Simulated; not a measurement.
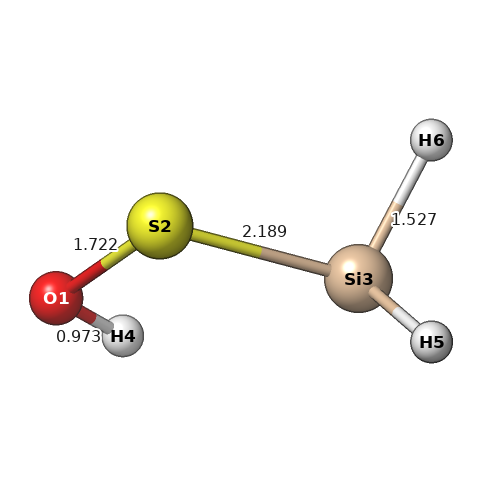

Bond lengths are marked in Å; every bond is drawn as one stick. The species has charge −1 and is a spin singlet. Computed geometry: PBE0-D4/def2-TZVPD optimisation. No frequency run is at hand to confirm it as a minimum.

Which of the marked bonds are single, double, triple or aromatic?

O1–S2 single; O1–H4 single; S2–Si3 single; Si3–H6 single. This is one Lewis structure.

Give the structure as SMILES.

OS[SiH2-]

Run time: the PBE0-D4/def2-TZVPD relaxation behind this (6 atoms in its input) took 11 s (wall time) on 2 threads of AMD EPYC 9R45. The host was shared, so the time is rough. The program was a development build.
